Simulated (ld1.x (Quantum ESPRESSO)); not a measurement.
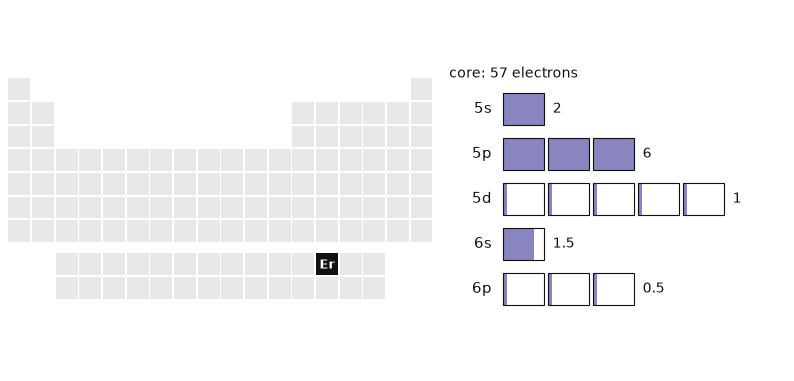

Left, the place of erbium in the periodic table; right, the valence shells of the reference configuration: a box for each of the 2l + 1 orbitals, shaded by the share of the shell that is filled, with the electron count at the right.

Run report: Er, pseudopotential generation (part 1 of 2)

System: erbium (Er, Z = 68), core [Kr] 4d10 4f11, reference valence 5s2 5p6 5d1 6s1.5 6p0.5, valence charge 11.
Method: ultrasoft potential, LDA (PZ), scalar-relativistic, made with ld1.x (Quantum ESPRESSO) 7.5.

**Input file**
```
 &input
   title='Er', zed=68., rel=1, dft='PZ', iswitch=3,
   config='[Xe] 4f11 5d1 5f-2 6s1.5 6p0.5',
   nld=4, rlderiv=3.50, eminld=-6.0, emaxld=5.0, deld=0.02
 /
 &inputp
   pseudotype=3, tm=.true., lloc=-2, rcloc=2.00,
   nlcc=.true., rcore=1.70,
   which_augfun='PSQ', rmatch_augfun_nc=.true.,
   file_pseudopw='Er.UPF', file_wfcaegen='ae.wfc', file_wfcncgen='nc.wfc', file_beta='beta', file_chi='chi', file_wfcusgen='us.wfc'
 /
7
5S  1  0   2.00   0.00  1.60  1.75  0.0
6S  2  0   1.50   0.00  1.60  1.75  0.0
5P  2  1   6.00   0.00  2.25  2.70  0.0
6P  3  1   0.50   0.00  2.25  2.70  0.0
5D  3  2   1.00   0.00  2.45  2.60  0.0
5D  3  2   0.00   1.55  2.45  2.60  0.0
5F  4  3  -2.00   0.35  1.90  3.22  0.0
 &test
   configts(1)='5s2 5p6 5d1 6s1.5 6p0.5'
 /
```

**Input of the test run**
```
 &input
   title='Er', zed=68., rel=1, dft='PZ', iswitch=2,
   config='[Xe] 4f11 5d1 5f-2 6s1.5 6p0.5'
 /
 &test
   file_pseudo='Er.UPF', nconf=10,
   configts(1)='5s2 5p6 5d1 6s1.5 6p0.5',
   configts(2)='5s2 5p6 5d1 6s2 6p0',
   configts(3)='5s2 5p6 5d1 6s1 6p0',
   configts(4)='5s2 5p6 5d1 6s0 6p0',
   configts(5)='5s2 5p5 5d1 6s2 6p0',
   configts(6)='5s2 5p6 5d1.5 6s1.5 6p0',
   configts(7)='5s2 5p6 5d2 6s1 6p0',
   configts(8)='5s2 5p6 5d0 6s2 6p1',
   configts(9)='5s2 5p6 5d1 6s1.5 6p0.5', lsdts(9)=1,
   configts(10)='5s2 5p6 5d1 6s2 6p0', lsdts(10)=1
 /
```

Hardware: 1 CPU thread, shared host.

Run as:
```bash
ld1.x < Er.in > Er.out
```

**Output**
```
     Program LD1 v.7.5

     !!!!!!!!!!!!!!!!!!! WARNING !!!!!!!!!!!!!!!!!!!!!!!
     Message from routine ld1_readin:
     US requires at least two energies per channel 5F
     !!!!!!!!!!!!!!!!!!!!!!!!!!!!!!!!!!!!!!!!!!!!!!!!!!!
     --------------------------- All-electron run ----------------------------

     Er
     scalar relativistic calculation

     atomic number is 68.00
     dft =PZ   lsd =0 sic =0 latt =0  beta=0.20 tr2=1.0E-14
     Exchange-correlation= PZ
                           (   1   1   0   0   0   0   0)
     mesh =1267 r(mesh) = 100.03222 a.u. xmin = -7.00 dx = 0.01250
     1 Ry =  13.60569312 eV, c = 137.03599908

     n l     nl                  e(Ry)          e(Ha)          e(eV)
     1 0     1S 1( 2.00)     -4213.8882     -2106.9441    -57332.8696
     2 0     2S 1( 2.00)      -708.4854      -354.2427     -9639.4348
     2 1     2P 1( 6.00)      -626.9280      -313.4640     -8529.7906
     3 0     3S 1( 2.00)      -159.2071       -79.6035     -2166.1226
     3 1     3P 1( 6.00)      -134.4018       -67.2009     -1828.6300
     4 0     4S 1( 2.00)       -31.8463       -15.9231      -433.2907
     4 1     4P 1( 6.00)       -23.6747       -11.8373      -322.1106
     3 2     3D 1(10.00)      -103.2939       -51.6469     -1405.3850
     5 0     5S 1( 2.00)        -4.1800        -2.0900       -56.8718
     5 1     5P 1( 6.00)        -2.2481        -1.1241       -30.5876
     4 2     4D 1(10.00)       -12.7274        -6.3637      -173.1649
     4 3     4F 1(11.00)        -0.7640        -0.3820       -10.3944
     5 2     5D 1( 1.00)        -0.2075        -0.1037        -2.8231
     6 0     6S 1( 1.50)        -0.3675        -0.1837        -4.9998
     6 1     6P 1( 0.50)        -0.1274        -0.0637        -1.7339

     final scf error:  6.6E-15 reached in  25 iterations

     Etot =  -26155.752563 Ry,  -13077.876282 Ha, -355867.142774 eV

     Ekin =   28354.411547 Ry,   14177.205773 Ha,  385781.422189 eV
     Encl =  -64175.804417 Ry,  -32087.902208 Ha, -873156.300815 eV
     Eh   =   10203.549233 Ry,    5101.774617 Ha,  138826.359634 eV
     Exc  =    -537.908926 Ry,    -268.954463 Ha,   -7318.623782 eV

     normalization and overlap integrals

     s(1S/1S) =  1.000000  <r> =   0.0204  <r2> =    0.0006  r(max) =   0.0128
     s(2S/2S) =  1.000000  <r> =   0.0865  <r2> =    0.0088  r(max) =   0.0728
     s(2P/2P) =  1.000000  <r> =   0.0767  <r2> =    0.0072  r(max) =   0.0596
     s(3S/3S) =  1.000000  <r> =   0.2256  <r2> =    0.0581  r(max) =   0.2081
     s(3P/3P) =  1.000000  <r> =   0.2247  <r2> =    0.0585  r(max) =   0.2030
     s(4S/4S) =  1.000000  <r> =   0.5079  <r2> =    0.2914  r(max) =   0.4750
     s(4P/4P) =  1.000000  <r> =   0.5386  <r2> =    0.3302  r(max) =   0.4931
     s(3D/3D) =  1.000000  <r> =   0.2039  <r2> =    0.0488  r(max) =   0.1662
     s(5S/5S) =  1.000000  <r> =   1.2348  <r2> =    1.7175  r(max) =   1.0975
     s(5P/5P) =  1.000000  <r> =   1.4608  <r2> =    2.4311  r(max) =   1.2592
     s(4D/4D) =  1.000000  <r> =   0.5822  <r2> =    0.3935  r(max) =   0.5120
     s(4F/4F) =  1.000000  <r> =   0.7759  <r2> =    0.7983  r(max) =   0.5056
     s(5D/5D) =  1.000000  <r> =   2.7560  <r2> =    9.4884  r(max) =   1.8785
     s(6S/6S) =  1.000000  <r> =   3.7052  <r2> =   15.6390  r(max) =   3.1361
     s(6P/6P) =  1.000000  <r> =   5.3079  <r2> =   32.5272  r(max) =   4.3405

     ------------------------ End of All-electron run ------------------------

     --------------------- Generating US pseudopotential ---------------------

      Generating local potential from pseudized AE potential:
      Matching radius rcloc =   2.0000
      Enforcing V''(0)=0 (lloc=-2)

      Local pseudo, rcloc= 2.025 Estimated cut-off energy=     7.80 Ry

      Computing core charge for nlcc:

       r > 1.72 : true rho core
       r < 1.72 : rho core = a sin(br)/r    a=   1.33  b=   1.55

      Integrated core pseudo-charge :   2.00
      Wfc-us  5S rcutus= 1.743  Estimated cut-off energy=    17.50 Ry
      Wfc-us  6S rcutus= 1.743  Estimated cut-off energy=    33.43 Ry
      Wfc-us  5P rcutus= 2.733  Estimated cut-off energy=    11.74 Ry
      Wfc-us  6P rcutus= 2.733  Estimated cut-off energy=    22.08 Ry
      Wfc-us  5D rcutus= 2.600  Estimated cut-off energy=    16.82 Ry
      Wfc-us  5D rcutus= 2.600  Estimated cut-off energy=    29.75 Ry
      Wfc-us  5F rcutus= 3.256  Estimated cut-off energy=    13.45 Ry

     Q pseudized with Bessel functions
     Expected ecutrho=     167.0840 due to l1=  0   l2=  3

     ------------------- End of pseudopotential generation -------------------

     --------------------------- All-electron run ----------------------------

     Er
     scalar relativistic calculation

     atomic number is 68.00
     dft =PZ   lsd =0 sic =0 latt =0  beta=0.20 tr2=1.0E-14
     Exchange-correlation= PZ
                           (   1   1   0   0   0   0   0)
     mesh =1267 r(mesh) = 100.03222 a.u. xmin = -7.00 dx = 0.01250
     1 Ry =  13.60569312 eV, c = 137.03599908

     n l     nl                  e(Ry)          e(Ha)          e(eV)
     1 0     1S 1( 2.00)     -4213.8882     -2106.9441    -57332.8696
     2 0     2S 1( 2.00)      -708.4854      -354.2427     -9639.4348
     2 1     2P 1( 6.00)      -626.9280      -313.4640     -8529.7906
     3 0     3S 1( 2.00)      -159.2071       -79.6035     -2166.1226
     3 1     3P 1( 6.00)      -134.4018       -67.2009     -1828.6300
     4 0     4S 1( 2.00)       -31.8463       -15.9231      -433.2907
     4 1     4P 1( 6.00)       -23.6747       -11.8373      -322.1106
     3 2     3D 1(10.00)      -103.2939       -51.6469     -1405.3850
     5 0     5S 1( 2.00)        -4.1800        -2.0900       -56.8718
     5 1     5P 1( 6.00)        -2.2481        -1.1241       -30.5876
     4 2     4D 1(10.00)       -12.7274        -6.3637      -173.1649
     4 3     4F 1(11.00)        -0.7640        -0.3820       -10.3944
     5 2     5D 1( 1.00)        -0.2075        -0.1037        -2.8231
     6 0     6S 1( 1.50)        -0.3675        -0.1837        -4.9998
     6 1     6P 1( 0.50)        -0.1274        -0.0637        -1.7339

     final scf error:  6.6E-15 reached in  25 iterations

     Etot =  -26155.752563 Ry,  -13077.876282 Ha, -355867.142774 eV

     Ekin =   28354.411547 Ry,   14177.205773 Ha,  385781.422189 eV
     Encl =  -64175.804417 Ry,  -32087.902208 Ha, -873156.300815 eV
     Eh   =   10203.549233 Ry,    5101.774617 Ha,  138826.359634 eV
     Exc  =    -537.908926 Ry,    -268.954463 Ha,   -7318.623782 eV

     normalization and overlap integrals

     s(1S/1S) =  1.000000  <r> =   0.0204  <r2> =    0.0006  r(max) =   0.0128
     s(2S/2S) =  1.000000  <r> =   0.0865  <r2> =    0.0088  r(max) =   0.0728
     s(2P/2P) =  1.000000  <r> =   0.0767  <r2> =    0.0072  r(max) =   0.0596
     s(3S/3S) =  1.000000  <r> =   0.2256  <r2> =    0.0581  r(max) =   0.2081
     s(3P/3P) =  1.000000  <r> =   0.2247  <r2> =    0.0585  r(max) =   0.2030
     s(4S/4S) =  1.000000  <r> =   0.5079  <r2> =    0.2914  r(max) =   0.4750
     s(4P/4P) =  1.000000  <r> =   0.5386  <r2> =    0.3302  r(max) =   0.4931
     s(3D/3D) =  1.000000  <r> =   0.2039  <r2> =    0.0488  r(max) =   0.1662
     s(5S/5S) =  1.000000  <r> =   1.2348  <r2> =    1.7175  r(max) =   1.0975
     s(5P/5P) =  1.000000  <r> =   1.4608  <r2> =    2.4311  r(max) =   1.2592
     s(4D/4D) =  1.000000  <r> =   0.5822  <r2> =    0.3935  r(max) =   0.5120
     s(4F/4F) =  1.000000  <r> =   0.7759  <r2> =    0.7983  r(max) =   0.5056
     s(5D/5D) =  1.000000  <r> =   2.7560  <r2> =    9.4884  r(max) =   1.8785
     s(6S/6S) =  1.000000  <r> =   3.7052  <r2> =   15.6390  r(max) =   3.1361
     s(6P/6P) =  1.000000  <r> =   5.3079  <r2> =   32.5272  r(max) =   4.3405

     ------------------------ End of All-electron run ------------------------

     Computing logarithmic derivative in   3.48777
     Computing logarithmic derivative in   3.48777
     Computing the partial wave expansion
     R is outside the sphere for l=    0 j= 0.00
     R is outside the sphere for l=    0 j= 0.00
     R is outside the sphere for l=    1 j= 0.00
     R is outside the sphere for l=    1 j= 0.00
     R is outside the sphere for l=    2 j= 0.00
     R is outside the sphere for l=    2 j= 0.00
     R is outside the sphere for l=    3 j= 0.00

     ---------------------- Testing the pseudopotential ----------------------

     Er
     scalar relativistic calculation

     atomic number is 68.00   valence charge is 11.00
     dft =PZ   lsd =0 sic =0 latt =0  beta=0.20 tr2=1.0E-14
     mesh =1267 r(mesh) = 100.03222 xmin = -7.00 dx = 0.01250

     n l     nl             e AE (Ry)        e PS (Ry)    De AE-PS (Ry)
     1 0     5S   1( 2.00)       -4.18000       -4.17994       -0.00006
     2 1     5P   1( 6.00)       -2.24815       -2.24810       -0.00005
     3 2     5D   1( 1.00)       -0.20749       -0.20747       -0.00002
     2 0     6S   1( 1.50)       -0.36748       -0.36747       -0.00001
     3 1     6P   1( 0.50)       -0.12744       -0.12744        0.00000

     eps = 5.5E-16  iter =  6

     Etot =  -26155.752563 Ry,  -13077.876282 Ha, -355867.142774 eV
     Etotps =   -81.961334 Ry,     -40.980667 Ha,   -1115.140762 eV

     Ekin =      17.840220 Ry,       8.920110 Ha,     242.728558 eV
     Encl =    -143.285860 Ry,     -71.642930 Ha,   -1949.503437 eV
     Ehrt =      60.215237 Ry,      30.107618 Ha,     819.270035 eV
     Ecxc =     -12.421876 Ry,      -6.210938 Ha,    -169.008233 eV
     (Ecc =      -1.335282 Ry,      -0.667641 Ha,     -18.167431 eV)
     Epseu=      -4.309055 Ry,      -2.154528 Ha,     -58.627684 eV

     ---------------------- End of pseudopotential test ----------------------
```

**Output of the test run (extracts)**
```
     ---------------------- Testing the pseudopotential ----------------------

     Er
     scalar relativistic calculation

     atomic number is 68.00   valence charge is 11.00
     dft =PZ   lsd =0 sic =0 latt =0  beta=0.20 tr2=1.0E-14
     mesh =1267 r(mesh) = 100.03222 xmin = -7.00 dx = 0.01250

     n l     nl             e AE (Ry)        e PS (Ry)    De AE-PS (Ry)
     1 0     5S   1( 2.00)       -4.18000       -4.17994       -0.00006
     2 1     5P   1( 6.00)       -2.24815       -2.24810       -0.00005
     3 2     5D   1( 1.00)       -0.20749       -0.20747       -0.00002
     2 0     6S   1( 1.50)       -0.36748       -0.36747       -0.00001
     3 1     6P   1( 0.50)       -0.12744       -0.12744        0.00000

     eps = 5.6E-16  iter =  6

     Etot =  -26155.752563 Ry,  -13077.876282 Ha, -355867.142774 eV
     Etotps =   -81.961334 Ry,     -40.980667 Ha,   -1115.140762 eV

     Ekin =      17.840220 Ry,       8.920110 Ha,     242.728558 eV
     Encl =    -143.285860 Ry,     -71.642930 Ha,   -1949.503437 eV
     Ehrt =      60.215237 Ry,      30.107618 Ha,     819.270035 eV
     Ecxc =     -12.421876 Ry,      -6.210938 Ha,    -169.008233 eV
     (Ecc =      -1.335282 Ry,      -0.667641 Ha,     -18.167431 eV)
     Epseu=      -4.309055 Ry,      -2.154528 Ha,     -58.627684 eV

     ---------------------- End of pseudopotential test ----------------------

     ---------------------- Testing the pseudopotential ----------------------

     Er
     scalar relativistic calculation

     atomic number is 68.00   valence charge is 11.00
     dft =PZ   lsd =0 sic =0 latt =0  beta=0.20 tr2=1.0E-14
     mesh =1267 r(mesh) = 100.03222 xmin = -7.00 dx = 0.01250

     n l     nl             e AE (Ry)        e PS (Ry)    De AE-PS (Ry)
     1 0     5S   1( 2.00)       -4.12669       -4.11843       -0.00826  !
     2 1     5P   1( 6.00)       -2.19535       -2.18850       -0.00685  !
     3 2     5D   1( 1.00)       -0.16579       -0.16475       -0.00104
     2 0     6S   1( 2.00)       -0.33537       -0.33525       -0.00013
     3 1     6P   1( 0.00)       -0.10231       -0.10480        0.00249

     eps = 9.2E-15  iter = 20

     Etot =  -26155.870710 Ry,  -13077.935355 Ha, -355868.750245 eV
     Etotps =   -82.078834 Ry,     -41.039417 Ha,   -1116.739425 eV
     dEtot_ae =      -0.118147 Ry
     dEtot_ps =      -0.117500 Ry,   Delta E=      -0.000647 Ry

     Ekin =      17.053171 Ry,       8.526585 Ha,     232.020210 eV
     Encl =    -143.948077 Ry,     -71.974038 Ha,   -1958.513357 eV
     Ehrt =      60.814786 Ry,      30.407393 Ha,     827.427313 eV
     Ecxc =     -12.475643 Ry,      -6.237821 Ha,    -169.739765 eV
     (Ecc =      -1.335282 Ry,      -0.667641 Ha,     -18.167431 eV)
     Epseu=      -3.523071 Ry,      -1.761536 Ha,     -47.933827 eV

     ---------------------- End of pseudopotential test ----------------------
```

(Continued in part 2.) Outcome of the run: generated.

The calculation behind this took 2.5 s on one thread (processor not recorded).
